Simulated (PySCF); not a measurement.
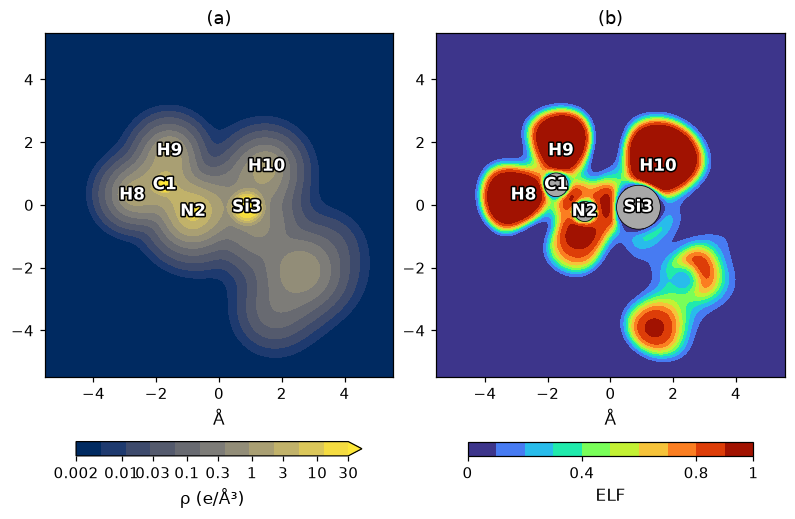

C₃H₉NOSi₂. (a) total electron density; (b) ELF on the plane of atoms N2, C1 and H9. Grey discs cover the atomic cores in the ELF map.

Geometry: GFN2-xTB.

All numbers below come from PySCF 2.14.0, CAM-B3LYP/def2-SVPD, SCF density, gas phase.

```csv
atom,x (Å),y (Å),z (Å)
C,3.1765,-0.6491,0.5432
N,2.0214,-0.2047,0.6862
Si,0.6819,-0.0894,-0.3891
C,-0.7793,-1.0211,0.3970
C,-2.0094,-0.1158,0.2454
Si,-1.3999,1.6914,0.2678
O,0.1290,1.4446,-0.2594
H,3.8555,-0.6477,1.3921
H,3.5781,-1.0534,-0.3906
H,0.8769,-0.3269,-1.8191
H,-0.9670,-2.0055,-0.0308
H,-0.5706,-1.1737,1.4575
H,-2.4814,-0.3172,-0.7193
H,-2.7567,-0.3455,1.0051
H,-2.0328,2.5443,-0.7313
H,-1.3299,2.2787,1.6015
```

Q: What does the map show?

A: The section cuts through C, N, Si and H sites. C–N (1.25 Å): ρ at the midpoint is about 2.9 e/Å³; the ELF peaks at about 0.90 between the atoms; a short, multiple covalent bond. Si–N (1.72 Å): ρ at the midpoint is about 1.1 e/Å³; the ELF peaks at about 0.95 between the atoms: a shared but strongly polarised pair. C–H (1.09 Å): the density is about 2 e/Å³ at the midpoint; the ELF climbs to about 1 towards the hydrogen, as it does in any bond to H: a covalent bond by its length. Si–H (1.46 Å): ρ at the midpoint is about 0.8 e/Å³; the ELF climbs to about 1 towards the hydrogen. The ELF also peaks beside N2, away from the bonds: lone-pair regions.

Time and hardware: the TDDFT CAM-B3LYP/def2-SVPD run behind this (16 atoms in its input) took 1.7 min (wall time) on one thread of Arm Neoverse N1, with a peak memory of 1 GiB. The host was shared with other jobs.
